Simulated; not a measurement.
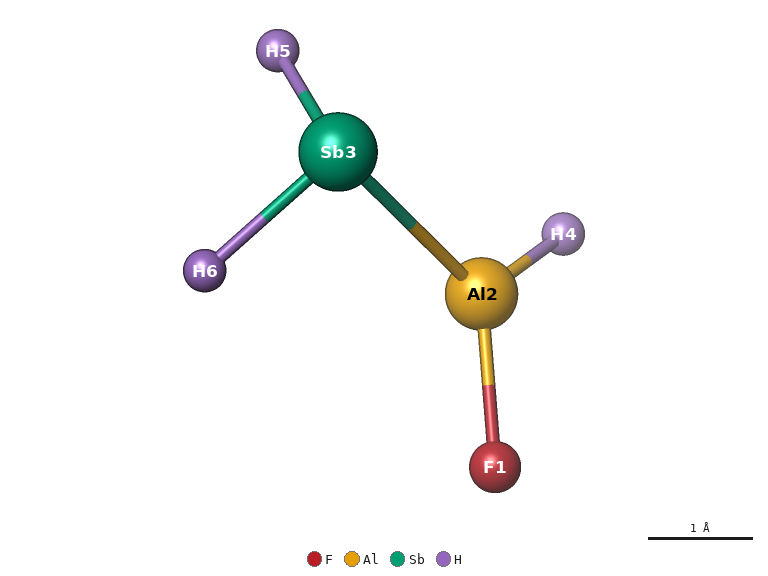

Orthographic view. Depth is shown by fading: the farther an atom, the more it takes the colour of the background. Computed geometry: PBE-D4/def2-SVP optimisation. No frequency run is at hand to confirm it as a minimum.

Give the geometry as a Z-matrix, atoms in numerical order, with these reference atoms: 2 to 1; 3 to 2, 1; 4 to 2, 1, 3; 5 to 3, 2, 4; 6 to 3, 5, 2.

```
F  
Al   1   1.685
Sb   2   2.654   1   117.3
H    2   1.598   1   115.1   3   177.6
H    3   1.736   2    86.9   4    40.1
H    3   1.736   5    90.7   2   -86.9
```

Cost: a run of the calculation behind this (6 atoms in its input) took 15 s of wall time on 2 threads of Intel Xeon Platinum 8259CL. The host was shared, so the time is rough. The program was a development build.
